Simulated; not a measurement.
# ZrNb3N: one candidate of a structure search, part 3 of 4

Where does this trial cell of ZrNb3N go when cell and atoms are let free?

DFT PBE, scalar-relativistic, plane waves, PAW. Earlier steps stand in the parts before.

## Step 4: Full relaxation

The end of the coarse run is made exact in the group found at a tolerance of 0.06 Å and reduced to its primitive cell.

Input file input.yaml:

```yaml
crystal:
  lattice:
    - [2.3530661596, -5.2067398635, 0.0]
    - [2.3530661596, 5.2067398635, 0.0]
    - [0.0, 0.0, 4.0743608748]
  atoms:
    - { symbol: Zr, position: [0.0, 0.0, 0.0] }
    - { symbol: Nb, position: [0.0, 0.5, 0.0] }
    - { symbol: Nb, position: [0.5, 0.0, 0.0] }
    - { symbol: Nb, position: [0.5, 0.5, 0.5] }
    - { symbol: "N", position: [0.0, 0.0, 0.5] }
basis:
  ecutwfc: 420
kpoints:
  mp_grid: { grid: [10, 10, 10] }
hamiltonian:
  xc: pbe
scf:
  occupations: { method: gaussian, width: 0.1 }
output:
  forces: true
  stress: true
  eigenvalues: true
  write_density: true
  write_potential: true
  elf: true
  volumetric_format: npy
relax:
  adjacent_minimum: "off"
  f_tol: 0.01
  max_steps: 80
  cell: { stress_tol: 0.05 }
```

Started as:

```console
dft run input.yaml --threads 1 --pin off --max-ram 2560MiB --backend cpu --events-out ev --progress --plain --runs-dir out
```

Output:

```text
Warning: RAYON_NUM_THREADS=1 ignored (pool sized by the plan → 1); use --threads N
Engine: dft, x86_64-unknown-linux-gnu
Pseudopotentials: kind: paw
Pseudopotential: Zr, paw, valence charge 12, recommended cutoff 420 eV (normal), Zr.paw
Pseudopotential: Nb, paw, valence charge 13, recommended cutoff 420 eV (normal), Nb.paw
Pseudopotential: N, paw, valence charge 5, recommended cutoff 420 eV (normal), N.paw
Functional definition: PBE
  parameter kappa = 0.804
  parameter beta = 0.06672455060314922
  exchange = pbe_x(kappa = kappa, mu = beta*pi^2/3)
  correlation = pbe_c(beta = beta)
Crystal: 5 atoms, lattice volume = 99.837 Å³
Basis set: ecut = 420 eV, 1979 PW (Γ), exchange–correlation on 80×80×60 points (8 copies of the dense FFT grid, shifted against one another)
Bands: 34, of which v1, the nominal top of the filled ones, is band 28 counted from 1 (27 counted from 0)
Symmetry: 8 space group operations
Space group: Cmmm (ITA 65), of the structure as read, at distance tolerance 4.6e-5 Å
k-points: 186 of 1000
Non-local potential: Zr, projectors of the file, l = 0: 3, l = 1: 2, l = 2: 2, l = 3: 2
Non-local potential: Nb, projectors of the file, l = 0: 3, l = 1: 2, l = 2: 2, l = 3: 1
Non-local potential: N, projectors of the file, l = 0: 2, l = 1: 2, l = 2: 1
PAW form: soft (Blöchl's): semilocal exchange-correlation on the pseudo side does not see the compensation charge
PAW one-centre angular grid: Zr, 590 points (default); XC on 64 Gauss nodes
PAW one-centre angular grid: Nb, 590 points (default); XC on 64 Gauss nodes
PAW one-centre angular grid: N, 110 points (default); XC on 64 Gauss nodes
Initial density: superposition of atomic densities (neutral atoms: chi_scale 0, normalization atom), corrected by the library's trained network
Initial wavefunctions: pseudopotential atomic-orbital guess
Functional: x = pbe(κ = 0.804, μ = 0.2195149727645171), c = pbe(β = 0.06672455060314922)
SCF iter   1: F=—  HF=-18220.784363 eV  |F-HF|=—  |Δ(HF+E_count)|=         —  Δρ=1.55e-2  dr2=6.20e-1  ethr=1.77e-3  ⟨swp⟩=4.4  Hψ=25253  notcnv=0
preconditioner: auto → Kerker (q_TF=auto, 2.478 Å⁻¹)  [metal: Δε(μ)=0.003 eV  Ē_g=4.374 eV  σ=0.100 eV  W_gap=0.02  n_scr=26 (ndim 8)  ℏωp=18.2 eV  f_vac=0.000  D(μ)=3.88/eV (n_scr^D=26)]
SCF iter   2: F=—  HF=-18220.737637 eV  |F-HF|=—  |Δ(HF+E_count)|=   4.67e-2  Δρ=7.43e-3  dr2=1.31e-1  ethr=1.11e-3  ⟨swp⟩=1.0  Hψ=7812  notcnv=0  defer=2
SCF iter   3: F=—  HF=-18220.725544 eV  |F-HF|=—  |Δ(HF+E_count)|=   1.21e-2  Δρ=1.50e-3  dr2=2.13e-3  ethr=2.34e-4  ⟨swp⟩=1.8  Hψ=6495  notcnv=0  defer=2
SCF iter   4: F=—  HF=-18220.725540 eV  |F-HF|=—  |Δ(HF+E_count)|=   3.19e-6  Δρ=5.22e-4  dr2=4.85e-4  ethr=3.79e-6  ⟨swp⟩=2.1  Hψ=8095  notcnv=0  defer=2
SCF iter   5: F=—  HF=-18220.725513 eV  |F-HF|=—  |Δ(HF+E_count)|=   2.77e-5  Δρ=1.23e-4  dr2=2.01e-5  ethr=8.67e-7  ⟨swp⟩=1.3  Hψ=6622  notcnv=0  defer=2
SCF iter   6: F=—  HF=-18220.725538 eV  |F-HF|=—  |Δ(HF+E_count)|=   2.52e-5  Δρ=2.95e-5  dr2=1.60e-6  ethr=3.58e-8  ⟨swp⟩=2.3  Hψ=9862  notcnv=0  defer=69
SCF iter   7: F=-18220.725538 eV  HF=-18220.725538 eV  |F-HF|=3.50e-8  |Δ(HF+E_count)|=   3.41e-8  Δρ=7.34e-6  dr2=7.45e-8  ethr=1.79e-10  ⟨swp⟩=10.2  Hψ=40881  notcnv=0
the search or the solves at the SCF's close seem to have found levels that the self-consistency loop had missed (the run counts 1). By its estimate they hold under 1e-12 electrons; where the run keeps them, the occupations were computed again with them
SCF 1 converged in 7 iterations: F = -18220.725538 eV  dr2 = 7.45e-8
relax step   1: F+E_penalty+E_count = -18220.72553788 eV  Δ(F+E_penalty+E_count) = +0.000e0 eV  max|allowed force component| = 2.019e-29 eV/Å  Δτ_max = 0.0000 Å  P = +0.397 GPa  Ω = 99.837 Å³  (7 SCF iters, dr2 threshold 1.00e-7 eV, accepted)
Crystal: 5 atoms, lattice volume = 99.634 Å³
Basis set: ecut = 420 eV, 1959 PW (Γ), exchange–correlation on 80×80×60 points (8 copies of the dense FFT grid, shifted against one another)
Initial density: handed on by an earlier stage of this run
Initial wavefunctions: those handed on with the density
iter 1 solved again at ethr=1.09e-5 eV; its pass at ethr=3.10e-3 eV (dr2=6.10e-3 eV) is discarded
SCF iter   1: F=—  HF=-18220.731672 eV  |F-HF|=—  |Δ(HF+E_count)|=         —  Δρ=1.69e-3  dr2=6.23e-3  ethr=1.09e-5  ⟨swp⟩=2.0  Hψ=32671  notcnv=0
preconditioner: auto → Kerker (q_TF=auto, 2.478 Å⁻¹)  [metal: Δε(μ)=0.004 eV  Ē_g=4.349 eV  σ=0.100 eV  W_gap=0.02  n_scr=26 (ndim 8)  ℏωp=18.2 eV  f_vac=0.000  D(μ)=4.86/eV (n_scr^D=44)]
SCF iter   2: F=—  HF=-18220.730946 eV  |F-HF|=—  |Δ(HF+E_count)|=   7.26e-4  Δρ=7.77e-4  dr2=1.20e-3  ethr=1.09e-5  ⟨swp⟩=1.6  Hψ=6584  notcnv=0
SCF iter   3: F=—  HF=-18220.730770 eV  |F-HF|=—  |Δ(HF+E_count)|=   1.76e-4  Δρ=1.84e-4  dr2=4.25e-5  ethr=2.14e-6  ⟨swp⟩=2.0  Hψ=7739  notcnv=0
SCF iter   4: F=—  HF=-18220.730784 eV  |F-HF|=—  |Δ(HF+E_count)|=   1.38e-5  Δρ=4.08e-5  dr2=2.65e-6  ethr=7.59e-8  ⟨swp⟩=2.0  Hψ=8177  notcnv=0
iter 5 did not close the SCF: its close was put off for the readings that it lacked (scf_convergence_deferred on its scf_iter line)
SCF iter   5: F=-18220.730784 eV  HF=-18220.730784 eV  |F-HF|=1.79e-7  |Δ(HF+E_count)|=   4.49e-7  Δρ=1.26e-5  dr2=3.49e-7  ethr=4.73e-9  ⟨swp⟩=2.0  Hψ=8255  notcnv=0
SCF iter   6: F=-18220.730784 eV  HF=-18220.730784 eV  |F-HF|=4.21e-9  |Δ(HF+E_count)|=   6.28e-8  Δρ=3.98e-6  dr2=2.21e-8  ethr=6.24e-10  ⟨swp⟩=6.4  Hψ=39078  notcnv=0
SCF 2 converged in 6 iterations: F = -18220.730784 eV  dr2 = 2.21e-8
relax step   2: F+E_penalty+E_count = -18220.73078367 eV  Δ(F+E_penalty+E_count) = -5.246e-3 eV  max|allowed force component| = 1.010e-29 eV/Å  Δτ_max = 0.0000 Å  P = +0.306 GPa  Ω = 99.634 Å³  energy of the carried Pulay correction = +1.467e-4 eV  (6 SCF iters, dr2 threshold 5.00e-7 eV, accepted)
Crystal: 5 atoms, lattice volume = 100.162 Å³
Basis set: ecut = 420 eV, 1963 PW (Γ), exchange–correlation on 80×80×60 points (8 copies of the dense FFT grid, shifted against one another)
iter 1 solved again at ethr=4.95e-6 eV; its pass at ethr=3.10e-3 eV (dr2=2.77e-3 eV) is discarded
SCF iter   1: F=—  HF=-18220.731123 eV  |F-HF|=—  |Δ(HF+E_count)|=         —  Δρ=9.92e-4  dr2=2.76e-3  ethr=4.95e-6  ⟨swp⟩=2.0  Hψ=30444  notcnv=0
preconditioner: auto → Kerker (q_TF=auto, 2.476 Å⁻¹)  [metal: Δε(μ)=0.007 eV  Ē_g=4.329 eV  σ=0.100 eV  W_gap=0.04  n_scr=26 (ndim 8)  ℏωp=18.2 eV  f_vac=0.000  D(μ)=4.90/eV (n_scr^D=44)]
SCF iter   2: F=—  HF=-18220.730888 eV  |F-HF|=—  |Δ(HF+E_count)|=   2.35e-4  Δρ=4.21e-4  dr2=4.56e-4  ethr=4.93e-6  ⟨swp⟩=1.4  Hψ=6444  notcnv=0
SCF iter   3: F=—  HF=-18220.730848 eV  |F-HF|=—  |Δ(HF+E_count)|=   3.95e-5  Δρ=1.05e-4  dr2=2.37e-5  ethr=8.14e-7  ⟨swp⟩=1.5  Hψ=6476  notcnv=0
SCF iter   4: F=—  HF=-18220.730844 eV  |F-HF|=—  |Δ(HF+E_count)|=   4.71e-6  Δρ=3.28e-5  dr2=2.11e-6  ethr=4.23e-8  ⟨swp⟩=2.0  Hψ=7831  notcnv=0
iter 5 did not close the SCF: its close was put off for the readings that it lacked (scf_convergence_deferred on its scf_iter line)
SCF iter   5: F=-18220.730843 eV  HF=-18220.730843 eV  |F-HF|=2.27e-7  |Δ(HF+E_count)|=   3.50e-7  Δρ=1.36e-5  dr2=3.84e-7  ethr=3.76e-9  ⟨swp⟩=2.0  Hψ=8474  notcnv=0
SCF iter   6: F=-18220.730843 eV  HF=-18220.730843 eV  |F-HF|=2.64e-9  |Δ(HF+E_count)|=   3.05e-8  Δρ=3.04e-6  dr2=1.39e-8  ethr=6.86e-10  ⟨swp⟩=6.3  Hψ=38643  notcnv=0
SCF 3 converged in 6 iterations: F = -18220.730843 eV  dr2 = 1.39e-8
relax step   3: F+E_penalty+E_count = -18220.73084330 eV  Δ(F+E_penalty+E_count) = -5.963e-5 eV  max|allowed force component| = 2.019e-29 eV/Å  Δτ_max = 0.0000 Å  P = -0.290 GPa  Ω = 100.162 Å³  energy of the carried Pulay correction = -1.940e-4 eV  (6 SCF iters, dr2 threshold 5.00e-7 eV, accepted)
Crystal: 5 atoms, lattice volume = 99.867 Å³
iter 1 solved again at ethr=8.39e-7 eV; its pass at ethr=3.10e-3 eV (dr2=4.70e-4 eV) is discarded
SCF iter   1: F=—  HF=-18220.731334 eV  |F-HF|=—  |Δ(HF+E_count)|=         —  Δρ=4.22e-4  dr2=4.77e-4  ethr=8.39e-7  ⟨swp⟩=2.5  Hψ=30105  notcnv=0
preconditioner: auto → Kerker (q_TF=auto, 2.478 Å⁻¹)  [metal: Δε(μ)=0.019 eV  Ē_g=4.343 eV  σ=0.100 eV  W_gap=0.11  n_scr=26 (ndim 8)  ℏωp=18.2 eV  f_vac=0.000  D(μ)=4.91/eV (n_scr^D=44)]
SCF iter   2: F=—  HF=-18220.731282 eV  |F-HF|=—  |Δ(HF+E_count)|=   5.26e-5  Δρ=1.80e-4  dr2=8.76e-5  ethr=8.39e-7  ⟨swp⟩=1.6  Hψ=6536  notcnv=0
SCF iter   3: F=—  HF=-18220.731289 eV  |F-HF|=—  |Δ(HF+E_count)|=   6.63e-6  Δρ=4.06e-5  dr2=3.71e-6  ethr=1.56e-7  ⟨swp⟩=2.0  Hψ=7739  notcnv=0
iter 4 did not close the SCF: its close was put off for the readings that it lacked (scf_convergence_deferred on its scf_iter line)
SCF iter   4: F=-18220.731288 eV  HF=-18220.731288 eV  |F-HF|=1.26e-7  |Δ(HF+E_count)|=   7.35e-7  Δρ=1.08e-5  dr2=2.67e-7  ethr=6.63e-9  ⟨swp⟩=2.0  Hψ=8118  notcnv=0
iter 5 did not close the SCF: its close was put off for the readings that it lacked (scf_convergence_deferred on its scf_iter line)
SCF iter   5: F=-18220.731288 eV  HF=-18220.731288 eV  |F-HF|=8.36e-9  |Δ(HF+E_count)|=   4.92e-8  Δρ=3.35e-6  dr2=2.31e-8  ethr=4.76e-10  ⟨swp⟩=2.1  Hψ=7514  notcnv=0
SCF iter   6: F=-18220.731288 eV  HF=-18220.731288 eV  |F-HF|=6.55e-11  |Δ(HF+E_count)|=   1.33e-9  Δρ=9.13e-7  dr2=1.06e-9  ethr=4.13e-11  ⟨swp⟩=5.9  Hψ=34788  notcnv=0
SCF 4 converged in 6 iterations: F = -18220.731288 eV  dr2 = 1.06e-9
relax step   4: F+E_penalty+E_count = -18220.73128775 eV  Δ(F+E_penalty+E_count) = -4.444e-4 eV  max|allowed force component| = 2.088e-28 eV/Å  Δτ_max = 0.0000 Å  P = +0.042 GPa  Ω = 99.867 Å³  energy of the carried Pulay correction = +1.324e-5 eV  (6 SCF iters, dr2 threshold 3.16e-7 eV, accepted)
Crystal: 5 atoms, lattice volume = 99.898 Å³
iter 1 solved again at ethr=2.01e-8 eV; its pass at ethr=3.10e-3 eV (dr2=1.13e-5 eV) is discarded
SCF iter   1: F=—  HF=-18220.731255 eV  |F-HF|=—  |Δ(HF+E_count)|=         —  Δρ=8.38e-5  dr2=1.17e-5  ethr=2.01e-8  ⟨swp⟩=2.0  Hψ=30112  notcnv=0
preconditioner: auto → Kerker (q_TF=auto, 2.477 Å⁻¹)  [metal: Δε(μ)=0.003 eV  Ē_g=4.340 eV  σ=0.100 eV  W_gap=0.02  n_scr=26 (ndim 8)  ℏωp=18.2 eV  f_vac=0.000  D(μ)=4.92/eV (n_scr^D=44)]
SCF iter   2: F=—  HF=-18220.731274 eV  |F-HF|=—  |Δ(HF+E_count)|=   1.91e-5  Δρ=3.28e-5  dr2=1.99e-6  ethr=2.01e-8  ⟨swp⟩=2.0  Hψ=7059  notcnv=0
SCF iter   3: F=—  HF=-18220.731274 eV  |F-HF|=—  |Δ(HF+E_count)|=   2.89e-7  Δρ=7.93e-6  dr2=1.04e-7  ethr=3.56e-9  ⟨swp⟩=2.0  Hψ=7465  notcnv=0
iter 4 did not close the SCF: its close was put off for the readings that it lacked (scf_convergence_deferred on its scf_iter line)
SCF iter   4: F=-18220.731274 eV  HF=-18220.731274 eV  |F-HF|=2.36e-9  |Δ(HF+E_count)|=   1.36e-8  Δρ=1.89e-6  dr2=4.25e-9  ethr=1.85e-10  ⟨swp⟩=2.0  Hψ=7930  notcnv=0
iter 5 did not close the SCF: its close was put off for the readings that it lacked (scf_convergence_deferred on its scf_iter line)
SCF iter   5: F=-18220.731274 eV  HF=-18220.731274 eV  |F-HF|=9.09e-11  |Δ(HF+E_count)|=  6.44e-10  Δρ=3.79e-7  dr2=2.33e-10  ethr=7.60e-12  ⟨swp⟩=2.0  Hψ=9037  notcnv=0
SCF iter   6: F=-18220.731274 eV  HF=-18220.731274 eV  |F-HF|=0.00e0  |Δ(HF+E_count)|=  4.37e-11  Δρ=9.36e-8  dr2=1.21e-11  ethr=1.00e-12  ⟨swp⟩=4.8  Hψ=31952  notcnv=0
SCF 5 converged in 6 iterations: F = -18220.731274 eV  dr2 = 1.21e-11
relax step   5: F+E_penalty+E_count = -18220.73127419 eV  Δ(F+E_penalty+E_count) = +1.356e-5 eV  max|allowed force component| = 2.163e-28 eV/Å  Δτ_max = 0.0000 Å  P = +0.001 GPa  Ω = 99.898 Å³  energy of the carried Pulay correction = -1.263e-5 eV  (6 SCF iters, accepted)
Initial wavefunctions: pseudopotential atomic-orbital guess (no wavefunctions were taken with the density)
iter 1 solved again at ethr=1.89e-8 eV; its pass at ethr=3.10e-3 eV (dr2=1.06e-5 eV) is discarded
SCF iter   1: F=—  HF=-18220.731295 eV  |F-HF|=—  |Δ(HF+E_count)|=         —  Δρ=2.82e-5  dr2=7.17e-8  ethr=1.89e-8  ⟨swp⟩=3.6  Hψ=44589  notcnv=0
preconditioner: auto → Kerker (q_TF=auto, 2.477 Å⁻¹)  [metal: Δε(μ)=0.002 eV  Ē_g=4.340 eV  σ=0.100 eV  W_gap=0.01  n_scr=26 (ndim 8)  ℏωp=18.2 eV  f_vac=0.000  D(μ)=4.92/eV (n_scr^D=44)]
SCF iter   2: F=—  HF=-18220.731316 eV  |F-HF|=—  |Δ(HF+E_count)|=   2.10e-5  Δρ=1.46e-5  dr2=1.84e-8  ethr=1.28e-10  ⟨swp⟩=2.6  Hψ=11179  notcnv=0
SCF iter   3: F=—  HF=-18220.731316 eV  |F-HF|=—  |Δ(HF+E_count)|=   2.40e-7  Δρ=2.29e-6  dr2=1.57e-9  ethr=3.29e-11  ⟨swp⟩=2.1  Hψ=8692  notcnv=0
SCF iter   4: F=—  HF=-18220.731316 eV  |F-HF|=—  |Δ(HF+E_count)|=   3.91e-9  Δρ=6.38e-7  dr2=2.40e-10  ethr=2.80e-12  ⟨swp⟩=2.0  Hψ=7531  notcnv=0
iter 5 did not close the SCF: its close was put off for the readings that it lacked (scf_convergence_deferred on its scf_iter line)
SCF iter   5: F=-18220.731316 eV  HF=-18220.731316 eV  |F-HF|=3.64e-12  |Δ(HF+E_count)|=  5.46e-11  Δρ=2.24e-7  dr2=2.41e-11  ethr=1.00e-12  ⟨swp⟩=1.4  Hψ=6393  notcnv=0
SCF iter   6: F=-18220.731316 eV  HF=-18220.731316 eV  |F-HF|=7.28e-12  |Δ(HF+E_count)|=  7.28e-12  Δρ=2.66e-8  dr2=1.06e-12  ethr=1.00e-12  ⟨swp⟩=4.2  Hψ=28695  notcnv=0
SCF 6 converged in 6 iterations: F = -18220.731316 eV  dr2 = 1.06e-12
relax step   6: F+E_penalty+E_count = -18220.73131586 eV  Δ(F+E_penalty+E_count) = -4.168e-5 eV  max|allowed force component| = 2.015e-28 eV/Å  Δτ_max = 0.0000 Å  P = +0.003 GPa  Ω = 99.898 Å³  stress off target by 1.23e-2 GPa  SCF on the basis re-selected at this cell (its energy is not comparable with the rows above)  (6 SCF iters)
basis re-selected at this cell: Δ(F+E_penalty+E_count) = -4.168e-5 eV, ΔP = +0.001 GPa vs the last step (what re-selecting the basis moved, of the pressure what is left beyond the Pulay correction that the steps carried, after the strain that the cell walked since its last selection, with what the two solves' SCF thresholds leave and, on support functions, any second-order correction that the steps lacked; it is no measure of the basis error at this ecutwfc). This SCF's stress stands 1.23e-2 GPa from its target on what of the cell is left free (relax.cell.stress_tol is 5.00e-2 GPa) and its largest allowed force component is 2.01e-28 eV/Å (relax.f_tol is 1.00e-2 eV/Å): within both
SCF converged after 6 iterations
Free energy (F): -18220.731316 eV
Harris-Foulkes:  -18220.731316 eV  (|F-HF|=7.28e-12)
Internal energy: -18220.706739 eV  (E = F + TS)
E sigma→0 (E₀):  -18220.719028 eV
Entropy (-TS):   -0.024577 eV (-4.915 meV/atom)
Fermi energy:    13.044102 eV
--- Per-component energies (eV) ---
  E_band       = -485.323378
  E_kinetic    = 1644.733201
  E_local      = -3756.074779  (includes V_loc(G=0)·N_el)
  E_nonlocal   = 490.777309
  E_hartree    = 1229.507186
  E_xc         = -744.115560
  E_vxc        = -900.517104  (∫ρ·V_xc dr)
  E_paw        = -12302.555900  (= ΣΔE_a)
  E_vpaw       = -423.256520  (= ΣTr[D̂ρ^β])
  E_aug_tail   = 0.000135  (compensation charges beyond the density's cutoff)
  E_ewald      = -4782.978331
  E_smearing   = -0.024577  (= −TS)
  E_closure    = 0.000000  (closes the sum)
  Σ components = -18220.731316   (vs F -18220.731316, Δ=0.00e0)
--- Forces (eV/Å), atoms counted from 1 ---
  atom   1  Zr     0.00000000     0.00000000     0.00000000
  atom   2  Nb     0.00000000     0.00000000     0.00000000
  atom   3  Nb     0.00000000     0.00000000    -0.00000000
  atom   4  Nb    -0.00000000     0.00000000     0.00000000
  atom   5  N     -0.00000000     0.00000000     0.00000000
  max |Σ_I F_I| component: 2.55e-28 eV/Å
--- Stress (GPa, compression-positive) ---
        0.010191      -0.000000      -0.000000
       -0.000000      -0.012328       0.000000
       -0.000000       0.000000       0.010381
  P = ⅓ Tr σ = 0.0027 GPa (0.027 kbar)
--- Band table (eV; the first three rows and the last of 186) ---
  k-point 0: bands = ["-42.2527", "-41.9837", "-41.2840", "-34.8591", "-19.7456", "-18.3594", "-18.2879", "-18.1764", "-18.0432", "-17.9950", "-17.4798", "-17.4789", "-15.9245", "-13.1454", "-13.0583", "-12.9499", "-1.3807", "8.4651", "9.0219", "10.0405", "10.4104", "10.4450", "10.6423", "10.6675", "11.2264", "11.2749", "11.5469", "12.1562", "13.5526", "13.6970", "15.1481", "15.3200", "15.4959", "15.5707"]
  k-point 1: bands = ["-42.2526", "-41.9837", "-41.2840", "-34.8588", "-19.7453", "-18.3564", "-18.2865", "-18.1767", "-18.0459", "-17.9990", "-17.4815", "-17.4793", "-15.9245", "-13.1682", "-13.0574", "-12.9511", "-1.2477", "8.5614", "9.0429", "9.9791", "10.0463", "10.1916", "10.7294", "10.7579", "11.2867", "11.5980", "11.7089", "11.7849", "13.5622", "13.7462", "14.6653", "15.1709", "15.4679", "15.9542"]
  k-point 2: bands = ["-42.2522", "-41.9836", "-41.2838", "-34.8580", "-19.7444", "-18.3485", "-18.2826", "-18.1773", "-18.0534", "-18.0096", "-17.4860", "-17.4804", "-15.9243", "-13.2268", "-13.0552", "-12.9541", "-0.8795", "8.8128", "9.1172", "9.4078", "9.8128", "10.0614", "10.6620", "10.6815", "10.9775", "11.4581", "12.0762", "12.2071", "13.5551", "13.8902", "14.0945", "15.1742", "15.2225", "15.9856"]
  k-point 185: bands = ["-42.2511", "-41.9826", "-41.2834", "-34.8598", "-19.7290", "-18.3474", "-18.2743", "-18.2105", "-18.0146", "-17.9715", "-17.4956", "-17.4655", "-15.9230", "-13.3787", "-13.1998", "-13.0006", "0.2920", "8.2184", "9.0213", "9.2905", "9.8168", "10.0154", "10.0910", "11.3534", "11.4974", "11.9677", "12.3790", "12.5805", "14.0810", "14.0990", "14.3747", "14.4535", "14.4965", "15.2961"]
--- Relaxed structure (5 steps of the walk, 5 accepted, 1 SCFs on fresh bases) ---
  F+E_penalty+E_count = -18220.73131586 eV   max|allowed force component| = 2.015e-28 eV/Å   (the final SCF, on the basis selected at the relaxed cell)
  cell:  # Å, volume = 99.8975 Å³
    - [2.3729431678675605, -5.174007493756847, 0.0]
    - [2.3729431678675605, 5.174007493756847, 0.0]
    - [0.0, 0.0, 4.068276291324956]
  atoms:
    - { symbol: Zr, position: [5.115479691597968e-37, 5.115479691597968e-37, 0.0] }
    - { symbol: Nb, position: [0.0, 0.5, 0.0] }
    - { symbol: Nb, position: [0.5, 0.0, 0.0] }
    - { symbol: Nb, position: [0.5, 0.5, 0.5000000000000001] }
    - { symbol: N, position: [5.115479691597968e-37, 5.115479691597968e-37, 0.5000000000000001] }
```

Wall time 79 s (1 thread of AMD EPYC 9R45 (Zen 5), shared host); peak memory 0.77 GiB.

Step by step:

| step | energy from step 1 (eV/cell) | largest force component (eV/Å) | pressure (GPa) | volume (Å³) |
| --- | --- | --- | --- | --- |
| 1 | 0.0000 | 0.0000 | 0.40 | 99.84 |
| 2 | -0.0052 | 0.0000 | 0.31 | 99.63 |
| 3 | -0.0053 | 0.0000 | -0.29 | 100.16 |
| 4 | -0.0058 | 0.0000 | 0.04 | 99.87 |
| 5 | -0.0057 | 0.0000 | 0.00 | 99.90 |
| 6 | -0.0058 | 0.0000 | 0.00 | 99.90 |

Step 1 is the start. Step 6 repeats the geometry before it on a plane-wave basis chosen anew for that cell, so its energy need not be comparable with the rows above.

Lengths and angles in the start's conventional setting:

|  | before | after | change |
| --- | --- | --- | --- |
| a (Å) | 4.706 | 4.746 | +0.8 % |
| b (Å) | 10.413 | 10.348 | -0.6 % |
| c (Å) | 4.074 | 4.068 | -0.1 % |
| volume (Å³/atom) | 19.97 | 19.98 | +0.1 % |
| shortest distance (Å) | 2.037 | 2.034 | -0.1 % |
| space group (0.01 Å) | Cmmm | Cmmm | same |

The run keeps the 8 symmetry operations of the start, so it could not have lowered the symmetry.

Axes a, b and c in the maps are those of this run's conventional cell (a, b, c = 4.746, 10.348, 4.068 Å).

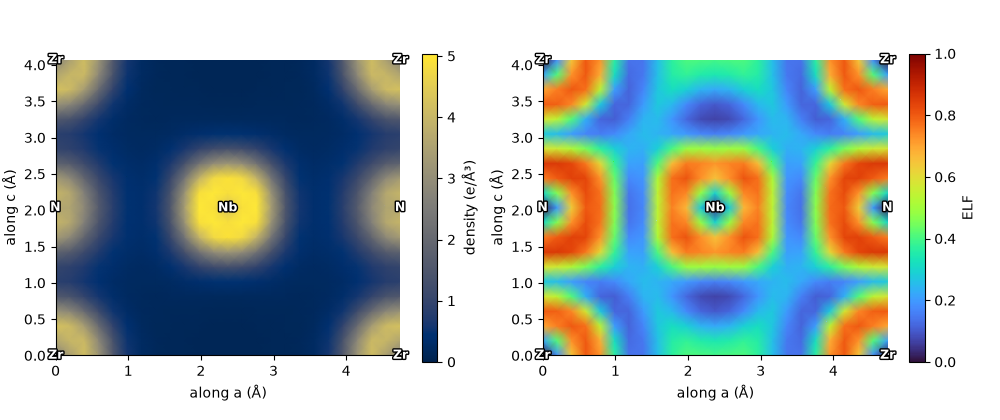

Density (left) and ELF (right) in a lattice plane of the grid's cell (edges 4.75 and 4.07 Å, at 0.000 of the third edge), which holds Zr and Nb and N. Only atoms in the plane are labelled. Both are smooth fields of the valence electrons: close to the nuclei they are not physical.

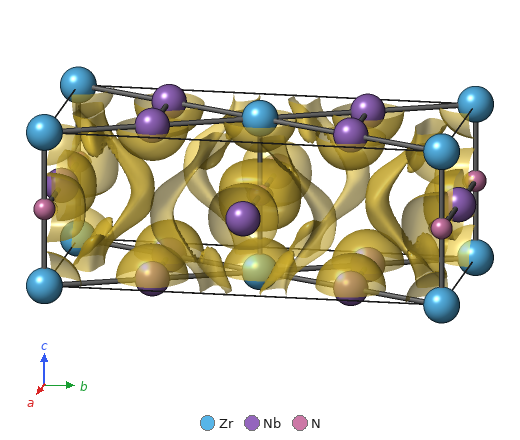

Surface of ELF = 0.45, drawn in one cell.

Maxima of ELF outside the ion cores: 0.86 in the shell around N, 0.6 Å from N; 0.51 between the atoms, 2.0 Å from Nb.

(Continued in part 4 of 4.)
